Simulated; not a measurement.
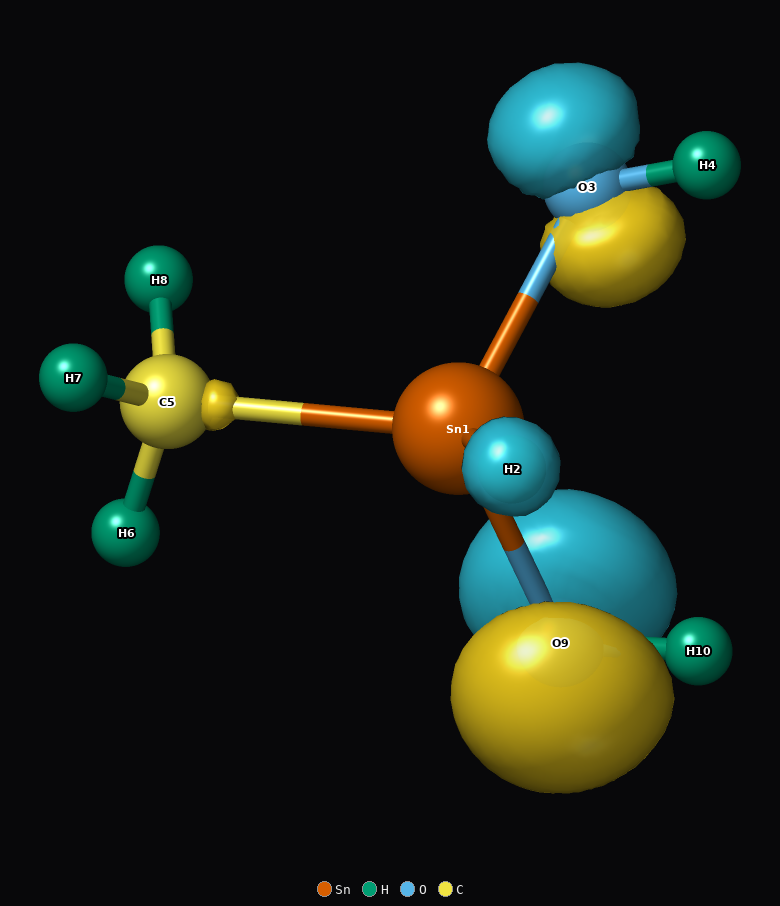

Figure. CH6O2Sn. The HOMO at ±0.2 Å⁻³ᐟ² (yellow and cyan are the two phases), seen at a tilt.

Core potentials replace the inner electrons of Sn.

These are results of RKS B3LYP/def2-SVP, not measurements.

The calculation's input:

```
crystal:
  periodic: [false, false, false]
  atoms:
    - { symbol: Sn, position_ang: [-0.04131, 0.041739, 0.23874] }
    - { symbol: H, position_ang: [0.6584, -0.160449, 1.796781] }
    - { symbol: O, position_ang: [1.887593, -0.150509, -0.11167] }
    - { symbol: H, position_ang: [2.27276, -0.573239, 0.666342] }
    - { symbol: C, position_ang: [-0.899675, 1.774139, -0.673118] }
    - { symbol: H, position_ang: [-1.934538, 1.537266, -0.95202] }
    - { symbol: H, position_ang: [-0.876874, 2.625694, 0.02037] }
    - { symbol: H, position_ang: [-0.311302, 2.015844, -1.570857] }
    - { symbol: O, position_ang: [-1.164274, -1.474507, -0.413741] }
    - { symbol: H, position_ang: [-0.926281, -2.327178, -0.022826] }
basis:
  gaussian: { orbitals: def2-SVP }
hamiltonian:
  xc: b3lyp
relax:
  f_tol: 0.03
  max_steps: 50
output:
  orbitals: {}
```

Launched as:

```sh
dft run input.yaml --threads 2 --pin off --max-ram 3072MiB --backend cpu --events-out ev --progress --plain --runs-dir out
```

The fields are those of the run's last geometry, not of the input's.

Q: Where does this orbital lie, and at what energy?

A: By Hirshfeld shares it lies mainly on O9 (about 60 %), O3 (about 20 %) and Sn1 (about 10 %). Its energy is −7.60 eV.

A run of the B3LYP/def2-SVP relaxation behind this (10 atoms in its input) needed 22 s (wall time) on 2 threads of Arm Neoverse V1, with a peak memory of 0.22 GiB. The host was shared, and the program was a development build.
